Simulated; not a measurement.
The calculation's input:

```
crystal:
  periodic: [false, false, false]
  atoms:
    - {symbol: H, position_ang: [0.955991, 0.044010, 0.883031]}
    - {symbol: Si, position_ang: [-0.249222, -1.118470, -0.069949]}
    - {symbol: C, position_ang: [0.192831, -0.806603, -1.859953]}
    - {symbol: C, position_ang: [-1.925726, -0.433091, 0.396379]}
    - {symbol: Si, position_ang: [1.613821, 1.488935, 1.305325]}
    - {symbol: Cl, position_ang: [0.091299, 2.638310, 2.058537]}
    - {symbol: Cl, position_ang: [2.267891, 2.364600, -0.429922]}
    - {symbol: Cl, position_ang: [3.155744, 1.475664, 2.654626]}
    - {symbol: H, position_ang: [-0.128393, -2.563308, 0.283452]}
    - {symbol: H, position_ang: [-0.534231, -1.279364, -2.527635]}
    - {symbol: H, position_ang: [0.202969, 0.265020, -2.073392]}
    - {symbol: H, position_ang: [1.180742, -1.207421, -2.096112]}
    - {symbol: H, position_ang: [-1.961528, 0.646412, 0.230005]}
    - {symbol: H, position_ang: [-2.715566, -0.895604, -0.203870]}
    - {symbol: H, position_ang: [-2.146721, -0.619189, 1.449377]}
basis:
  gaussian: {orbitals: def2-TZVPP}
magnetization: {spin_polarized: true, initial_magnetization: 1}
hamiltonian: {xc: pbe0, dispersion: d4}
output: {orbitals: {seedname: orbitals}}
```

Command:

```sh
dft run in.yaml --threads 4 --pin off --events-out ev --progress --plain --max-ram 66560MiB --backend cuda --devices 0, --max-vram 37GiB
```

A transition-state structure; geometry: PBE0-D4/def2-TZVP.

Level of theory: UKS PBE0-D4/def2-TZVPP.

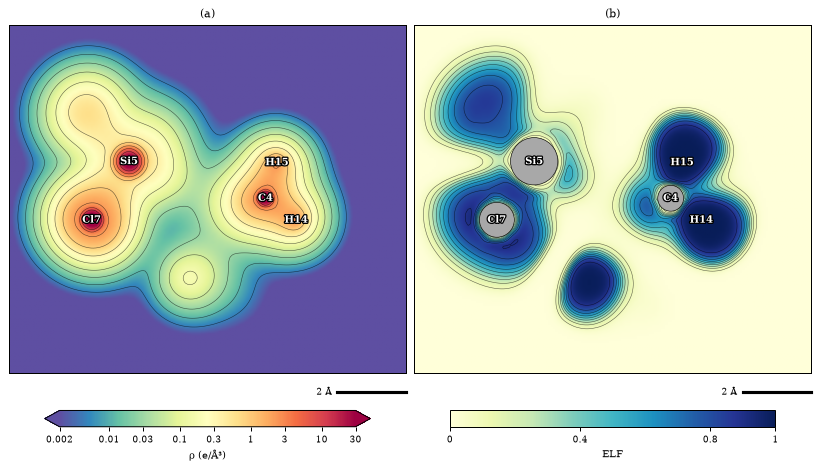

Cl₃HSi···C₂H₇Si (doublet). (a) total electron density; (b) ELF on the plane of atoms H14, C4 and H15. Grey discs cover the atomic cores in the ELF map.

> Read the bonding off the picture.

The section cuts through C, Si, Cl and H sites. Si–Cl (2.05 Å): ρ at the midpoint is about 0.92 e/Å³; the ELF peaks at about 0.85 between the atoms: a shared but strongly polarised pair. C–H (1.09 Å): ρ is about 2 e/Å³ halfway; the ELF climbs to about 1 towards the hydrogen, as it does in any bond to H; an ordinary covalent bond to hydrogen. The ELF also peaks beside Cl7 and Cl8, away from the bonds: non-bonding electrons, paired or unpaired.

Run time: the PBE0-D4/def2-TZVPP run behind this (15 atoms in its input) took 6 s of wall time on one NVIDIA H100 GPU, with 4 threads of AMD EPYC 7R13. The host and GPU were shared, so the time is rough. The program was a development build.
